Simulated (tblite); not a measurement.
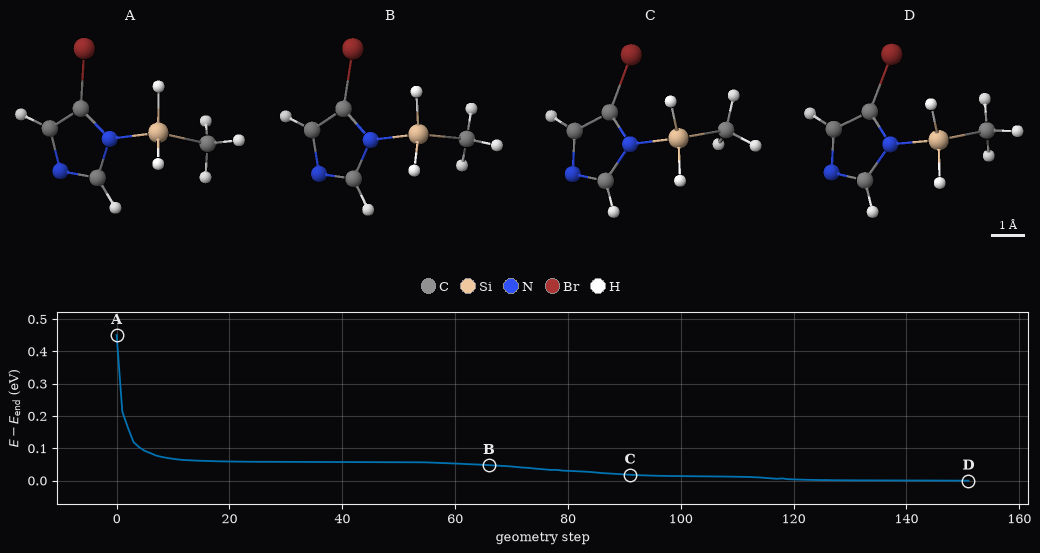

Frames of a relaxation of C$_{4}$H$_{7}$BrN$_{2}$Si, marked on the history of the run. The picture is a ball-and-stick view, seen at a tilt.

Theory: GFN2-xTB geometry optimisation, gas phase (tblite). 

Question: What happens along the run?

Answer: The Br atom moves most after the best rigid fit: 1.14 Å. Largest moves by element: Br 1.14 Å, H 0.97 Å, C 0.56 Å, N 0.43 Å, Si 0.23 Å. Near-neighbour distances that change, for instance: Br–Si 3.529 → 3.420 Å, C–N 1.348 → 1.299 Å, C–Si 1.845 → 1.893 Å, N–Si 1.811 → 1.769 Å. Bond angles that change, for instance: N–Si–H 111.2° → 101.5°, Si–N–C 122.7° → 128.7°, C–Si–H 107.5° → 113.2°. Among other motions, torsion angles change about N–Si by about 45°. After 151 geometry steps the energy has fallen by 0.451 eV. Cost: 1.2 s on 1 thread of Arm Neoverse V1, with other jobs on the host. From step 0 to 66: an H atom moves most (0.53 Å), energy −0.403 eV. From step 66 to 91: the Br atom moves most (0.75 Å), energy −0.030 eV. From step 91 to 151: an H atom moves most (0.51 Å), energy −0.018 eV.

```tsv
step	E − E(0), eV
0	0.0000
1	-0.2368
2	-0.2871
3	-0.3316
4	-0.3475
5	-0.3589
6	-0.3658
7	-0.3732
8	-0.3774
9	-0.3807
10	-0.3833
17	-0.3905
25	-0.3924
32	-0.3928
40	-0.3931
47	-0.3934
55	-0.3944
62	-0.3996
69	-0.4057
77	-0.4177
84	-0.4240
92	-0.4335
99	-0.4366
106	-0.4377
114	-0.4410
121	-0.4475
129	-0.4498
136	-0.4501
144	-0.4505
151	-0.4509
```
